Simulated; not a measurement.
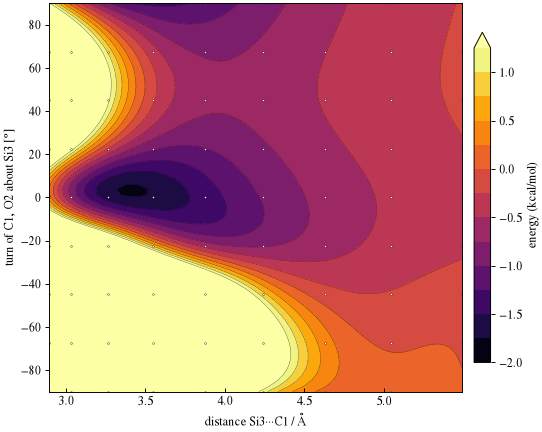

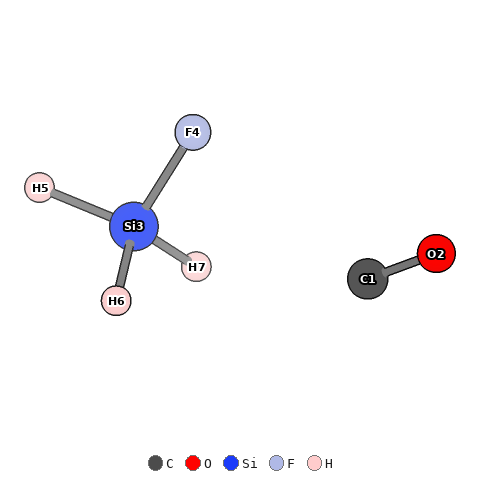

Energy landscape of the pair CO···FH₃Si. The turn is about an axis along (−0.83, 0.55, 0.01) in the frame of the relaxed pair, normal to the line between the partners. The first coordinate is: distance Si3···C1; the second: turn of C1, O2 about Si3. The scan uses a 9 × 9 grid. Energies are in kcal/mol, from the two partners far apart, frozen as in the relaxed pair, each in its own basis (no counterpoise correction). Computed with an electronic-structure code, RKS wB97M-V/def2-SVPD.

In the figure: filled contours, dots at the grid points, one colour for all values above the top of the scale. Between grid points the surface is interpolated. The second picture is the structure at the lowest point.

Question: Where are the wells?

Answer: The lowest grid point is at distance Si3···C1 = 3.549 Å, turn of C1, O2 about Si3 = 0.0°, −1.7 kcal/mol from the two partners far apart, frozen as in the relaxed pair, each in its own basis (no counterpoise correction). The energy also falls towards the edge at distance Si3···C1 = 3.549 Å, turn of C1, O2 about Si3 = 90.0° (0.39 kcal/mol above the lowest), where a further well may lie outside the range. The highest grid point, distance Si3···C1 = 2.891 Å, turn of C1, O2 about Si3 = −67.5°, lies 196.3 kcal/mol above the lowest. Round the minimum the valley is somewhat tilted: raising distance Si3···C1 shifts the best value of turn of C1, O2 about Si3 downwards (coupling k₁₂/√(k₁₁k₂₂) about 0.3).

The values on the grid:

| turn of C1, O2 about Si3 ↓, distance Si3···C1 → | 2.891 | 3.032 | 3.264 | 3.549 | 3.876 | 4.237 | 4.629 | 5.047 | 5.491 |
| --- | --- | --- | --- | --- | --- | --- | --- | --- | --- |
| 90.0 | 1.3 | 0.1 | −1.0 | −1.3 | −1.2 | −0.9 | −0.6 | −0.4 | −0.2 |
| 67.5 | 6.4 | 3.6 | 1.0 | −0.4 | −0.8 | −0.7 | −0.5 | −0.3 | −0.2 |
| 45.0 | 7.4 | 4.3 | 1.3 | −0.2 | −0.7 | −0.7 | −0.5 | −0.3 | −0.2 |
| 22.5 | 3.3 | 1.4 | −0.3 | −1.0 | −1.0 | −0.8 | −0.6 | −0.4 | −0.3 |
| 0.0 | 0.4 | −0.8 | −1.6 | −1.7 | −1.4 | −1.0 | −0.7 | −0.5 | −0.3 |
| −22.5 | 15.6 | 10.0 | 4.1 | 0.7 | −0.6 | −0.8 | −0.6 | −0.4 | −0.3 |
| −45.0 | 96.2 | 72.5 | 40.4 | 16.8 | 5.1 | 0.9 | −0.1 | −0.2 | −0.2 |
| −67.5 | 194.6 | 148.8 | 82.7 | 33.9 | 10.8 | 2.6 | 0.4 | 0.0 | 0.0 |
| −90.0 | 108.7 | 74.2 | 37.2 | 14.8 | 4.7 | 1.1 | 0.2 | 0.0 | 0.0 |

The input of one point:

```yaml
crystal:
  periodic: [false, false, false]
  atoms:
    - { symbol: C, position_ang: [-0.363466, -0.514996, -2.329535] }
    - { symbol: O, position_ang: [-0.18254, -0.22683, -3.405941] }
    - { symbol: Si, position_ang: [0.075846, 0.098082, 1.138396] }
    - { symbol: F, position_ang: [0.779651, 1.176164, 0.109258] }
    - { symbol: H, position_ang: [0.387582, 0.549921, 2.513426] }
    - { symbol: H, position_ang: [0.65831, -1.234856, 0.872454] }
    - { symbol: H, position_ang: [-1.382039, 0.115315, 0.891418] }
basis:
  gaussian: { orbitals: def2-SVPD }
hamiltonian:
  xc: { name: wB97M-V }
output:
  forces: true
```

Time for the 81 points that were run: 9.9 min on 1 thread of Intel(R) Xeon(R) 6975P-C (Granite Rapids), on a shared host.
